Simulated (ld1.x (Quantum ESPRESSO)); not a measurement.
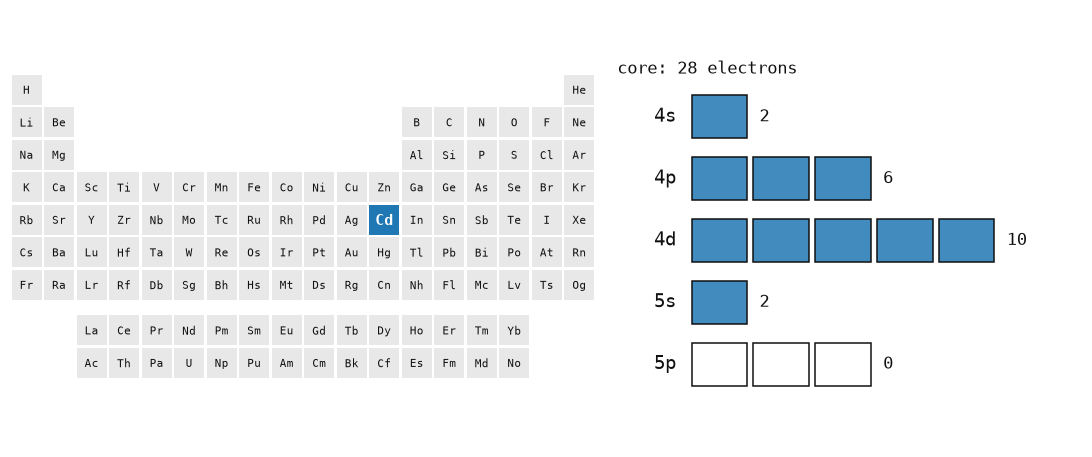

Left, the place of cadmium in the periodic table; right, the valence shells of the reference configuration: a box for each of the 2l + 1 orbitals, shaded by the share of the shell that is filled, with the electron count at the right.

## Pseudopotential generation for Cd

System: cadmium (Cd, Z = 48), core [Ar] 3d10, reference valence 4s2 4p6 4d10 5s2 5p0, valence charge 20.
Method: ultrasoft potential, PW91, scalar-relativistic, made with ld1.x (Quantum ESPRESSO) 7.5.

## Input
```
 &input
   title='Cd', zed=48., rel=1, dft='PW91', iswitch=3,
   config='[Kr] 4d10 4f-2 5s2 5p0',
   nld=4, rlderiv=1.85, eminld=-10.0, emaxld=5.0, deld=0.04
 /
 &inputp
   pseudotype=3, tm=.true., lloc=-2, rcloc=1.40,
   nlcc=.true.,
   which_augfun='PSQ', rmatch_augfun_nc=.true.,
   file_pseudopw='Cd.UPF', file_wfcaegen='ae.wfc', file_wfcncgen='nc.wfc', file_beta='beta', file_chi='chi', file_wfcusgen='us.wfc'
 /
8
4S  1  0   2.00   0.00  1.30  1.45  0.0
5S  2  0   2.00   0.00  1.30  1.45  0.0
4P  2  1   6.00   0.00  1.30  1.35  0.0
5P  3  1   0.00   0.00  1.30  1.35  0.0
4D  3  2  10.00   0.00  1.10  1.45  0.0
4D  3  2   0.00   0.05  1.10  1.45  0.0
4F  4  3  -2.00   0.30  1.40  1.70  0.0
4F  4  3  -2.00   0.80  1.40  1.70  0.0
 &test
   configts(1)='4s2 4p6 4d10 5s2 5p0'
 /
```

Run as:
```bash
ld1.x < Cd.in > Cd.out
```

## Log
```
     Program LD1 v.7.5
     --------------------------- All-electron run ----------------------------

     Cd
     scalar relativistic calculation

     atomic number is 48.00
     dft =PW91   lsd =0 sic =0 latt =0  beta=0.20 tr2=1.0E-14
     Exchange-correlation= PW91
                           (   1   4   2   2   0   0   0)
     mesh =1239 r(mesh) =  99.86297 a.u. xmin = -7.00 dx = 0.01250
     1 Ry =  13.60569312 eV, c = 137.03599908

     n l     nl                  e(Ry)          e(Ha)          e(eV)
     1 0     1S 1( 2.00)     -1949.8578      -974.9289    -26529.1665
     2 0     2S 1( 2.00)      -289.4867      -144.7434     -3938.6676
     2 1     2P 1( 6.00)      -259.7749      -129.8875     -3534.4179
     3 0     3S 1( 2.00)       -53.9517       -26.9759      -734.0505
     3 1     3P 1( 6.00)       -44.2053       -22.1026      -601.4431
     4 0     4S 1( 2.00)        -7.7890        -3.8945      -105.9747
     4 1     4P 1( 6.00)        -4.9261        -2.4630       -67.0225
     3 2     3D 1(10.00)       -28.9458       -14.4729      -393.8271
     4 2     4D 1(10.00)        -0.8664        -0.4332       -11.7877
     5 0     5S 1( 2.00)        -0.4209        -0.2105        -5.7271
     5 1     5P 1( 0.00)        -0.0911        -0.0455        -1.2394

     final scf error:  1.4E-15 reached in  24 iterations

     Etot =  -11191.025857 Ry,   -5595.512929 Ha, -152261.663544 eV

     Ekin =   11645.145686 Ry,    5822.572843 Ha,  158440.278570 eV
     Encl =  -27056.490429 Ry,  -13528.245214 Ha, -368122.305758 eV
     Eh   =    4530.654591 Ry,    2265.327296 Ha,   61642.696014 eV
     Exc  =    -310.335705 Ry,    -155.167853 Ha,   -4222.332371 eV

     normalization and overlap integrals

     s(1S/1S) =  1.000000  <r> =   0.0304  <r2> =    0.0012  r(max) =   0.0196
     s(2S/2S) =  1.000000  <r> =   0.1317  <r2> =    0.0204  r(max) =   0.1112
     s(2P/2P) =  1.000000  <r> =   0.1148  <r2> =    0.0161  r(max) =   0.0888
     s(3S/3S) =  1.000000  <r> =   0.3584  <r2> =    0.1469  r(max) =   0.3259
     s(3P/3P) =  1.000000  <r> =   0.3571  <r2> =    0.1481  r(max) =   0.3178
     s(4S/4S) =  1.000000  <r> =   0.8788  <r2> =    0.8752  r(max) =   0.7916
     s(4P/4P) =  1.000000  <r> =   0.9599  <r2> =    1.0563  r(max) =   0.8427
     s(3D/3D) =  1.000000  <r> =   0.3347  <r2> =    0.1333  r(max) =   0.2668
     s(4D/4D) =  1.000000  <r> =   1.2897  <r2> =    2.0339  r(max) =   0.9790
     s(5S/5S) =  1.000000  <r> =   2.8923  <r2> =    9.7193  r(max) =   2.3194
     s(5P/5P) =  1.000000  <r> =   4.5613  <r2> =   25.0184  r(max) =   3.3328

     ------------------------ End of All-electron run ------------------------

     --------------------- Generating US pseudopotential ---------------------

      Generating local potential from pseudized AE potential:
      Matching radius rcloc =   1.4000
      Enforcing V''(0)=0 (lloc=-2)

      Local pseudo, rcloc= 1.389 Estimated cut-off energy=    16.78 Ry

      Computing core charge for nlcc:

       r > 0.57 : true rho core
       r < 0.57 : rho core = a sin(br)/r    a=  48.90  b=   4.73

      Integrated core pseudo-charge :   7.51
      Wfc-us  4S rcutus= 1.461  Estimated cut-off energy=    26.04 Ry
      Wfc-us  5S rcutus= 1.461  Estimated cut-off energy=    52.60 Ry
      Wfc-us  4P rcutus= 1.355  Estimated cut-off energy=    45.53 Ry
      Wfc-us  5P rcutus= 1.355  Estimated cut-off energy=    79.27 Ry
      Wfc-us  4D rcutus= 1.461  Estimated cut-off energy=    54.26 Ry
      Wfc-us  4D rcutus= 1.461  Estimated cut-off energy=    58.57 Ry
      Wfc-us  4F rcutus= 1.697  Estimated cut-off energy=    49.20 Ry
      Wfc-us  4F rcutus= 1.697  Estimated cut-off energy=    49.70 Ry

     Q pseudized with Bessel functions
     Expected ecutrho=     393.4498 due to l1=  2   l2=  3

 %%%%%%%%%%%%%%%%%%%%%%%%%%%%%%%%%%%%%%%%%%%%%%%%%%%%%%%%%%%%%%%%%%%%%%%%%%%%%%
     Error in routine chargeps (1):
     negative rho
 %%%%%%%%%%%%%%%%%%%%%%%%%%%%%%%%%%%%%%%%%%%%%%%%%%%%%%%%%%%%%%%%%%%%%%%%%%%%%%

     stopping ...
```

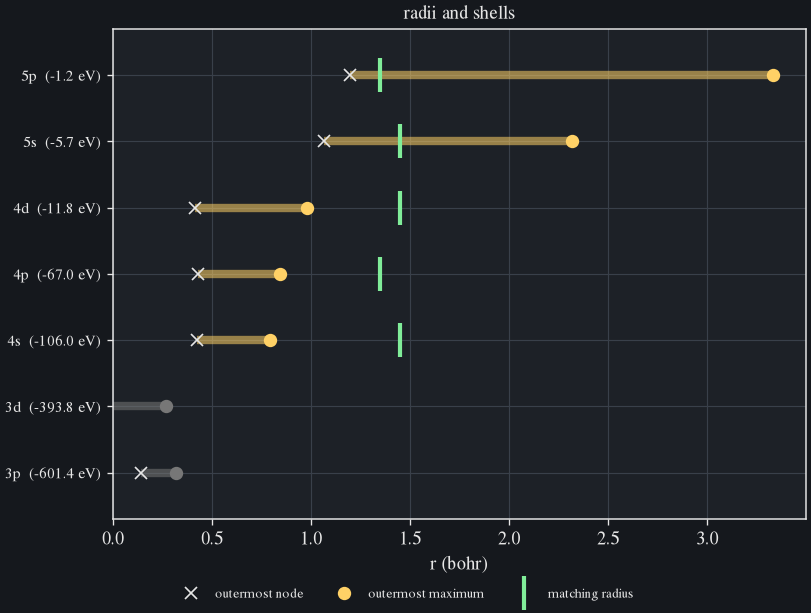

Outer shells of the all-electron reference atom: each bar runs from the outermost node (or the nucleus) to the outermost maximum of u(r); the tick is the radius chosen for the pseudo-wave. Shells without a tick have no pseudo-wave of their own. Levels, nodes and maxima are from ld1.x, scalar-relativistic.

- Radii against the shells: 4s: 1.45 bohr, outside the maximum; 4p: 1.35 bohr, outside the maximum; 4d: 1.45 bohr, outside the maximum; 5s: 1.45 bohr, between node and maximum; 5p: 1.35 bohr, between node and maximum.

## Outcome

- outcome: ended with an error
- hardware: 1 CPU thread, shared host

## Diagnosis

The generator stopped with the message “chargeps: negative rho”. In words: the spherical valence density built from the smooth waves and the augmentation charge turned negative at some radius.

The calculation behind this lasted 0.14 s of wall time on one thread (processor not recorded).
